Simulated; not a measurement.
# Run report: Si3O, single-point calculation

The run: single-point calculation of Si3O (P6₃22, 8 atoms in the cell). Method and program: DFT PBE, scalar-relativistic, plane waves, PAW, spin-polarised.

The structure was made by swapping elements on the sites of another compound; it need not be a known phase. It belongs to a series of runs on one base structure; here: anti-ReO3 type (P6_322, No. 182). Figures and captions count atoms from 1; the log counts them from 0 in places.

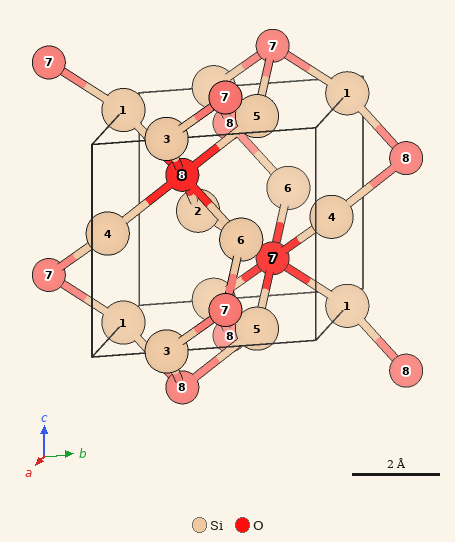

The input geometry (ball-and-stick view of the cell of the calculation, seen slightly off an axis; neighbours outside the cell are drawn fainter; atoms are numbered from 1 in the order of the input).

## Input
```yaml
crystal:
  lattice:
    - [5.4380541075, 0.0, 0.0]
    - [-2.7190270538, 4.7094930043, 0.0]
    - [0.0, 0.0, 5.0252650413]
  atoms:
    - { symbol: Si, position: [0.3333, 0.0, 0.0] }
    - { symbol: Si, position: [0.3333, 0.3333, 0.5] }
    - { symbol: Si, position: [0.0, 0.3333, 0.0] }
    - { symbol: Si, position: [0.6667, 0.0, 0.5] }
    - { symbol: Si, position: [0.6667, 0.6667, 0.0] }
    - { symbol: Si, position: [0.0, 0.6667, 0.5] }
    - { symbol: O, position: [0.3333333333, 0.6666666667, 0.25], spin: 1.0 }
    - { symbol: O, position: [0.6666666667, 0.3333333333, 0.75], spin: 1.0 }
basis:
  ecutwfc: 420
kpoints:
  mp_grid: { grid: [6, 6, 4] }
hamiltonian:
  xc: pbe
scf:
  occupations: { method: gaussian, width: 0.1 }
  lower_state_search: "off"
output:
  forces: true
  stress: true
  eigenvalues: true
  populations: true
magnetization:
  spin_polarized: true
```

Launched with:
```bash
dft run input.yaml --threads 1 --pin off --max-ram 2560MiB --backend cpu --events-out ev --progress --plain --runs-dir out
```

## What the program printed
```
Engine: dft, x86_64-unknown-linux-gnu
Pseudopotentials: kind: paw
Pseudopotential: Si, paw, valence charge 4, recommended cutoff 420 eV (normal), Si.paw
Pseudopotential: O, paw, valence charge 6, recommended cutoff 420 eV (normal), O.paw
Functional definition: PBE
  parameter kappa = 0.804
  parameter beta = 0.06672455060314922
  exchange = pbe_x(kappa = kappa, mu = beta*pi^2/3)
  correlation = pbe_c(beta = beta)
Crystal: 8 atoms, lattice volume = 128.699 Å³
Basis set: ecut = 420 eV, 2495 PW (Γ), exchange–correlation on 80×80×72 points (8 copies of the dense FFT grid, shifted against one another)
Bands: 27, of which v1, the nominal top of the filled ones, is band 18 counted from 1 (17 counted from 0)
Symmetry: 12 space group operations
Space group: P6322 (ITA 182), of the structure as read, at distance tolerance 5.0e-5 Å
Magnetic group: BNS 182.179 (UNI 1409), of the structure as read, at distance tolerance 5.0e-5 Å
k-points: 21 of 144 (time reversal used)
Non-local potential: Si, projectors of the file, l = 0: 2, l = 1: 2, l = 2: 2
Non-local potential: O, projectors of the file, l = 0: 2, l = 1: 2, l = 2: 1
PAW form: soft (Blöchl's): semilocal exchange-correlation on the pseudo side does not see the compensation charge
PAW one-centre angular grid: Si, 110 points (default); XC on 64 Gauss nodes
PAW one-centre angular grid: O, 110 points (default); XC on 64 Gauss nodes
Initial density: superposition of atomic densities (chi_scale 0.1, normalization cell, long waves kept (reshape's long-wave potential 0.16 eV rms))
Starting moments: Σ|m| = 2 μB on 2 of 8 sites
Initial wavefunctions: pseudopotential atomic-orbital guess
Functional: x = pbe(κ = 0.804, μ = 0.2195149727645171), c = pbe(β = 0.06672455060314922)
SCF iter   1: F=—  HF=-4942.333752 eV  |F-HF|=—  |Δ(HF+E_count)|=         —  Δρ=6.09e-2 (↑6.09e-2 ↓1.71e-2)  dr2=1.05e1  dr2_m=7.77e-1  M=0.405 μB ∫|m|=0.739 μB  β_m=0.30  ethr=3.10e-3  ⟨swp⟩=6.4  Hψ=5635  notcnv=0
preconditioner: auto → Kerker (q_TF=auto, 2.206 Å⁻¹)  [metal: Δε(μ)=0.013 eV  Ē_g=8.686 eV  σ=0.100 eV  W_gap=0.08  n_scr=20 (ndim 8)  ℏωp=19.6 eV  f_vac=0.000  D(μ)=5.03/eV (n_scr^D=40)]
spin=Collinear: Kerker preconditioning applied to the charge; magnetization (m = ρ↑ − ρ↓) channel mixes plain (no charge-response kernel on spin).
SCF iter   2: F=—  HF=-4941.074760 eV  |F-HF|=—  |Δ(HF+E_count)|=    1.26e0  Δρ=2.46e-2 (↑2.46e-2 ↓2.19e-2)  dr2=1.42e0  dr2_m=5.18e-1  M=0.366 μB ∫|m|=0.596 μB  β_m=0.30  ethr=3.10e-3  ⟨swp⟩=2.8  Hψ=2624  notcnv=0  defer=91
SCF iter   3: F=—  HF=-4941.018439 eV  |F-HF|=—  |Δ(HF+E_count)|=   5.63e-2  Δρ=1.91e-2 (↑1.75e-2 ↓1.91e-2)  dr2=6.74e-1  dr2_m=3.29e-1  M=0.327 μB ∫|m|=0.500 μB  β_m=0.30  ethr=3.10e-3  ⟨swp⟩=1.0  Hψ=1079  notcnv=0  defer=91
SCF iter   4: F=—  HF=-4940.906197 eV  |F-HF|=—  |Δ(HF+E_count)|=   1.12e-1  Δρ=1.40e-2 (↑1.40e-2 ↓1.35e-2)  dr2=1.87e-2  dr2_m=2.20e-1  M=0.255 μB ∫|m|=0.403 μB  β_m=0.30  ethr=1.87e-3  ⟨swp⟩=3.1  Hψ=1999  notcnv=0  defer=93
SCF iter   5: F=—  HF=-4940.951159 eV  |F-HF|=—  |Δ(HF+E_count)|=   4.50e-2  Δρ=1.10e-2 (↑1.08e-2 ↓1.10e-2)  dr2=1.06e-2  dr2_m=1.38e-1  M=0.221 μB ∫|m|=0.340 μB  β_m=0.30  ethr=5.18e-5  ⟨swp⟩=2.1  Hψ=1732  notcnv=0  defer=87
SCF iter   6: F=—  HF=-4940.978992 eV  |F-HF|=—  |Δ(HF+E_count)|=   2.78e-2  Δρ=8.76e-3 (↑8.76e-3 ↓8.40e-3)  dr2=4.17e-4  dr2_m=8.69e-2  M=0.191 μB ∫|m|=0.287 μB  β_m=0.30  ethr=2.93e-5  ⟨swp⟩=2.1  Hψ=1636  notcnv=0  defer=87
SCF iter   7: F=—  HF=-4940.995723 eV  |F-HF|=—  |Δ(HF+E_count)|=   1.67e-2  Δρ=6.90e-3 (↑6.81e-3 ↓6.90e-3)  dr2=1.17e-4  dr2_m=5.54e-2  M=0.165 μB ∫|m|=0.243 μB  β_m=0.30  ethr=1.16e-6  ⟨swp⟩=2.4  Hψ=1907  notcnv=0  defer=87
Mixer restart at iter 7: flushing history
spin-set hold released at iteration 7 (site moments contracting): the magnetisation degrees of freedom join the quasi-Newton model from the next iteration; the mixer history was flushed
SCF iter   8: F=—  HF=-4941.006241 eV  |F-HF|=—  |Δ(HF+E_count)|=   1.05e-2  Δρ=5.52e-3 (↑5.46e-3 ↓5.52e-3)  dr2=7.93e-5  dr2_m=3.55e-2  M=0.143 μB ∫|m|=0.206 μB  β_m=0.54  ethr=3.24e-7  ⟨swp⟩=3.3  Hψ=2142  notcnv=0  defer=87
SCF iter   9: F=—  HF=-4941.024370 eV  |F-HF|=—  |Δ(HF+E_count)|=   1.81e-2  Δρ=1.15e-3 (↑1.15e-3 ↓1.07e-3)  dr2=1.07e-5  dr2_m=1.45e-3  M=0.055 μB ∫|m|=0.071 μB  β_m=0.82  ethr=2.20e-7  ⟨swp⟩=3.0  Hψ=2634  notcnv=0  defer=87
SCF iter  10: F=—  HF=-4941.025385 eV  |F-HF|=—  |Δ(HF+E_count)|=   1.01e-3  Δρ=1.99e-4 (↑1.31e-4 ↓1.99e-4)  dr2=2.28e-5  dr2_m=2.73e-5  M=0.022 μB ∫|m|=0.025 μB  β_m=0.91  ethr=2.97e-8  ⟨swp⟩=3.2  Hψ=2616  notcnv=0  defer=97
SCF iter  11: F=—  HF=-4941.025480 eV  |F-HF|=—  |Δ(HF+E_count)|=   9.53e-5  Δρ=1.76e-4 (↑1.76e-4 ↓1.28e-4)  dr2=8.74e-5  dr2_m=5.37e-6  M=0.011 μB ∫|m|=0.013 μB  β_m=0.91  ethr=2.97e-8  ⟨swp⟩=3.4  Hψ=2435  notcnv=0  defer=97
SCF iter  12: F=—  HF=-4941.025482 eV  |F-HF|=—  |Δ(HF+E_count)|=   1.54e-6  Δρ=3.76e-5 (↑3.49e-5 ↓3.76e-5)  dr2=5.53e-7  dr2_m=1.40e-6  M=0.006 μB ∫|m|=0.007 μB  β_m=0.96  ethr=2.97e-8  ⟨swp⟩=2.0  Hψ=1808  notcnv=0  defer=97
iter 13 did not close the SCF: its close was put off for a magnetic moment that had not settled (scf_convergence_deferred on its scf_iter line)
SCF iter  13: F=-4941.025489 eV  HF=-4941.025489 eV  |F-HF|=4.53e-8  |Δ(HF+E_count)|=   6.86e-6  Δρ=4.29e-6 (↑4.29e-6 ↓4.04e-6)  dr2=2.35e-9  dr2_m=1.97e-8  M=0.001 μB ∫|m|=0.001 μB  β_m=0.98  ethr=2.78e-10  ⟨swp⟩=8.9  Hψ=6768  notcnv=0
iter 14 did not close the SCF: its close was put off for a magnetic moment that had not settled (scf_convergence_deferred on its scf_iter line)
SCF iter  14: F=-4941.025489 eV  HF=-4941.025489 eV  |F-HF|=6.96e-10  |Δ(HF+E_count)|=   9.17e-8  Δρ=5.47e-7 (↑5.47e-7 ↓4.74e-7)  dr2=1.69e-10  dr2_m=2.81e-10  M=0.000 μB ∫|m|=0.000 μB  β_m=0.99  ethr=6.53e-12  ⟨swp⟩=1.0  Hψ=3824  notcnv=0
SCF iter  15: F=-4941.025489 eV  HF=-4941.025489 eV  |F-HF|=1.09e-11  |Δ(HF+E_count)|=   1.12e-9  Δρ=6.70e-8 (↑6.70e-8 ↓6.23e-8)  dr2=7.19e-12  dr2_m=4.11e-12  M=0.000 μB ∫|m|=0.000 μB  ethr=1.00e-12  ⟨swp⟩=1.0  Hψ=3119  notcnv=0
WARN: the starting moments were not kept: the SCF closed with an absolute magnetisation of 8.8e-6 μB, where they sum to 2 μB in size (2 sites). That is at most 0.1 of that sum. Measured as dr2_m measures the in/out step, that magnetisation stands 2.6e-12 eV from none, at or under the dr2_threshold of 1.0e-7 eV: it is no larger than a step whose dr2_m would equal this threshold. The system may hold no moment; this SCF shows only that its start led to no more than that. To try another start: raise the starting moments (crystal.atoms[].spin, magnetization.per_species, magnetization.initial_magnetization, or on a non-collinear deck that types none of these the spinor_matrix: blocks that start its atoms; where the total moment is fixed, keep their sum and leave initial_magnetization as it is; typed ones take the place of any that the run laid by itself, positive ones on a crystal's lanthanoids without a Hubbard term where scf.initial_density.shell_occupations: [] is typed) or, if the notice of its spin-set hold's release reads "site moments contracting" or "site moments show no strong build", lengthen the hold (scf.mixing.spin_hold: { on: { confirm: 4 } }). Each may lead to a state that holds a moment. A second SCF, from the converged charge density, with the starting moments and any scf.initial_density.shell_occupations laid on it anew, would have followed, and was not run: the deck does not ask for one (magnetization.retry_lost_moments is false, the default). To let it run, set magnetization.retry_lost_moments: true and run the deck again, where that key's refused combinations let it; where memory then withholds it, that run's warning says so.
SCF 1 converged in 15 iterations: F = -4941.025489 eV  dr2 = 7.19e-12
  greatest PAW one-centre occupation: 0.883 electrons in one spin orbital (limit 2), on the O atom at site 6 (counted from 0), in its partial waves of l = 0
```

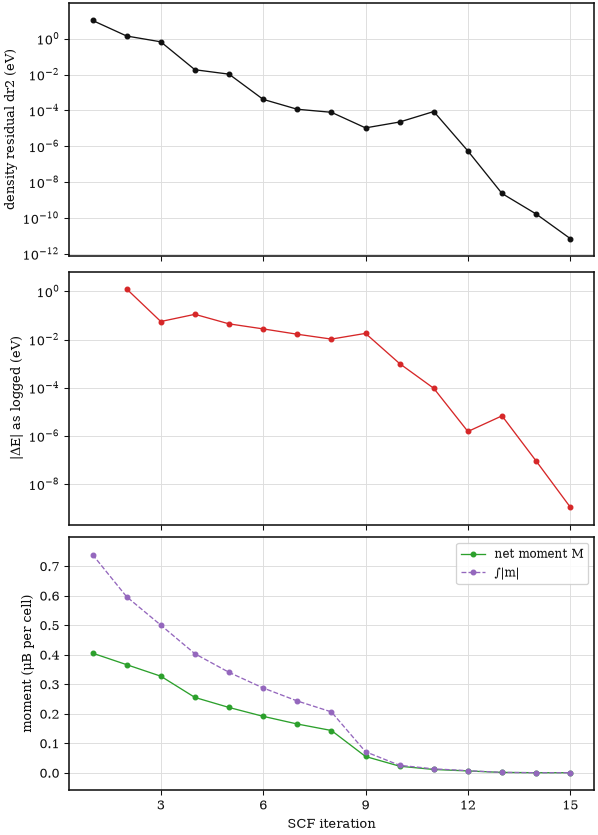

Convergence of the self-consistent field: density residual dr2, size of the energy change and magnetic moment against the SCF iteration. The residual falls unevenly and jumps up by a factor of two or more 2 times on the way down. The net moment goes from 0.4 to 0.0 μB per cell, and ∫|m| falls to zero.

```
SCF converged after 15 iterations
Magnetization: 0.0000 μB (18.0000 up, 18.0000 down)
Absolute magnetization: 0.0000 μB (∫|ρ↑−ρ↓|, with the PAW one-centre terms)
Spin contamination: 0.0000 ħ² per cell (⟨S²⟩ above its minimum at these occupations)
Per-site moments (μB) at R_I (Å): [(2.293543756438284e-7, 0.9097925722047423), (2.2935437567115814e-7, 0.9097925722047425), (2.2935437564919568e-7, 0.9097925722047423), (2.2935437565644536e-7, 0.9097925722047423), (2.2935437576815222e-7, 0.9097925722047423), (2.2935437571182747e-7, 0.9097925722047423), (4.084069621170152e-7, 0.9097925722047423), (4.084069619710418e-7, 0.9097925722047423)]
Free energy (F): -4941.025489 eV
Harris-Foulkes:  -4941.025489 eV  (|F-HF|=1.09e-11)
Internal energy: -4941.004976 eV  (E = F + TS)
E sigma→0 (E₀):  -4941.015233 eV
Entropy (-TS):   -0.020512 eV (-2.564 meV/atom)
Fermi energy:    7.603561 eV
--- Per-component energies (eV) ---
  E_band       = 29.723242
  E_kinetic    = 568.329213
  E_local      = -1044.105312  (includes V_loc(G=0)·N_el)
  E_nonlocal   = 250.109641
  E_hartree    = 396.584179
  E_xc         = -472.812986
  E_vxc        = -460.299212  (∫ρ·V_xc dr)
  E_paw        = -3383.724675  (= ΣΔE_a)
  E_vpaw       = -77.484109  (= ΣTr[D̂ρ^β])
  E_aug_tail   = 0.004677  (compensation charges beyond the density's cutoff)
  E_ewald      = -1255.389714
  E_smearing   = -0.020512  (= −TS)
  E_closure    = 0.000000  (closes the sum)
  Σ components = -4941.025489   (vs F -4941.025489, Δ=0.00e0)
--- Forces (eV/Å), atoms counted from 1 ---
  atom   1  Si    -0.28570152    -0.00000000     0.00000000
  atom   2  Si    -0.14285076    -0.24742478    -0.00000000
  atom   3  Si     0.14285076    -0.24742478     0.00000000
  atom   4  Si     0.28570152     0.00000000     0.00000000
  atom   5  Si     0.14285076     0.24742478    -0.00000000
  atom   6  Si    -0.14285076     0.24742478     0.00000000
  atom   7  O     -0.00000000    -0.00000000    -0.00000000
  atom   8  O     -0.00000000     0.00000000     0.00000000
  max |Σ_I F_I| component: 1.96e-16 eV/Å
--- Stress (GPa, compression-positive) ---
       -5.212716      -0.000000      -0.000000
       -0.000000      -5.212716      -0.000000
       -0.000000      -0.000000      -6.388038
  P = ⅓ Tr σ = -5.6045 GPa (-56.045 kbar)
--- Band table (eV; the first three rows and the last of 42) ---
  k-point 0 ↑: bands = ["-12.6653", "-12.3542", "-2.1973", "-1.2554", "-0.9003", "-0.9003", "0.0034", "0.0034", "1.1628", "3.0384", "3.3461", "3.3461", "4.8873", "4.9613", "5.3989", "5.3989", "6.7694", "6.7694", "7.1948", "7.1948", "7.7670", "9.8575", "9.8575", "10.3429", "10.3429", "10.3798", "11.9673"]
  k-point 1 ↑: bands = ["-12.6154", "-12.3949", "-2.2038", "-1.6209", "-0.8309", "-0.5540", "-0.2246", "0.3274", "1.3858", "2.3475", "3.0619", "3.6761", "3.7693", "5.0357", "5.1909", "5.5624", "6.5454", "6.8113", "7.6078", "8.4426", "9.0541", "9.1876", "10.2554", "10.6992", "10.7272", "11.1349", "11.1768"]
  k-point 2 ↑: bands = ["-12.5006", "-12.5006", "-2.0691", "-2.0691", "-0.5074", "-0.5074", "0.1128", "0.1128", "2.1039", "2.1039", "2.3558", "2.3558", "4.0610", "4.0610", "6.7696", "6.7696", "6.9144", "6.9144", "7.7170", "7.7170", "8.1891", "8.1891", "11.4935", "11.4935", "12.0370", "12.0370", "12.6576"]
  k-point 20 ↓: bands = ["-12.4830", "-12.4830", "-2.0594", "-2.0594", "-1.4889", "-1.4889", "0.9229", "0.9229", "1.6477", "1.6477", "2.7576", "2.7576", "4.9551", "4.9551", "6.8192", "6.8192", "7.0271", "7.0271", "7.7843", "7.7843", "10.2246", "10.2246", "10.4320", "10.4320", "10.9232", "10.9232", "12.0503"]
--- Löwdin populations: 8 sites ---
  site symbol       q [e]    m [muB]
     0     Si      3.7175     0.0000
     1     Si      3.7175     0.0000
     2     Si      3.7175     0.0000
     3     Si      3.7175     0.0000
     4     Si      3.7175     0.0000
     5     Si      3.7175     0.0000
     6      O      6.6186     0.0000
     7      O      6.6186     0.0000
  spilling = 0.012714 (of n_electrons = 36.000000)
```

## File populations.tsv
```
# site	symbol	l	j	q_up	q_dn
# orbitals = lowdin
# n_electrons = 36.000000
# spilling = 0.012714
0	Si	0_3S	-	0.846558	0.846558
0	Si	1_3P	-	1.012200	1.012199
1	Si	0_3S	-	0.846558	0.846558
1	Si	1_3P	-	1.012200	1.012199
2	Si	0_3S	-	0.846558	0.846558
2	Si	1_3P	-	1.012200	1.012199
3	Si	0_3S	-	0.846558	0.846558
3	Si	1_3P	-	1.012200	1.012199
4	Si	0_3S	-	0.846558	0.846558
4	Si	1_3P	-	1.012200	1.012199
5	Si	0_3S	-	0.846558	0.846558
5	Si	1_3P	-	1.012200	1.012199
6	O	0_2S	-	0.925918	0.925918
6	O	1_2P	-	2.383388	2.383387
7	O	0_2S	-	0.925918	0.925918
7	O	1_2P	-	2.383388	2.383387
```

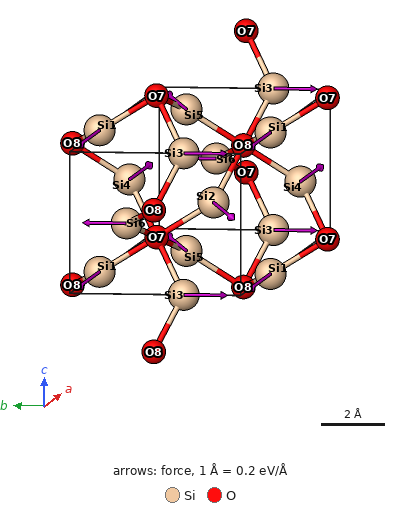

Forces on the atoms as pink arrows (ball-and-stick view of the cell of the calculation, seen at an oblique angle; bonded neighbours outside the cell are drawn too; atoms are numbered from 1 in the order of the input). The largest act on all 6 Si atoms (0.29 eV/Å). The geometry is not a stationary point of this energy.

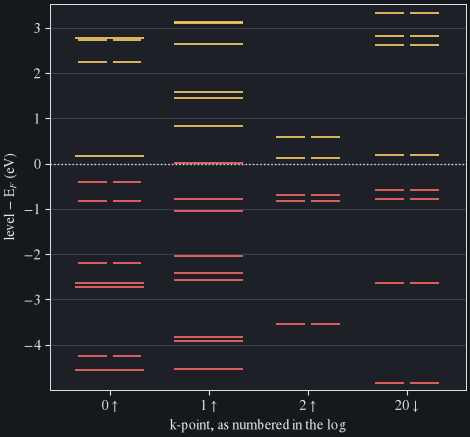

Kohn–Sham levels near the Fermi level (dotted) at the few k-points that the log prints; levels within 0.02 eV of each other stand side by side. The system is metallic on the full mesh.

## Results in brief

| quantity | value |
| --- | --- |
| outcome | converged |
| space group (tolerance 0.01 Å) | P6₃22 (182) |
| electrons treated | 36 |
| free energy | −4941.0255 eV |
| Fermi energy | 7.604 eV |
| gap on the k-point mesh | none (metallic) |
| net moment of the cell | 0.00 μB |
| integrated absolute moment | 0.00 μB |
| pressure | −5.60 GPa |
| largest force (length of the vector) | 0.286 eV/Å |
| hardware | 1 thread of Intel Xeon @ 2.90GHz (Ice Lake), 192 GiB of memory available, shared host |
| wall time | 25 s |
| peak memory | 0.46 GiB |

## Notes

The program warns: some starting moments were not kept. The cell is under a tension of 5.6 GPa at this level, so it is not at its equilibrium volume.
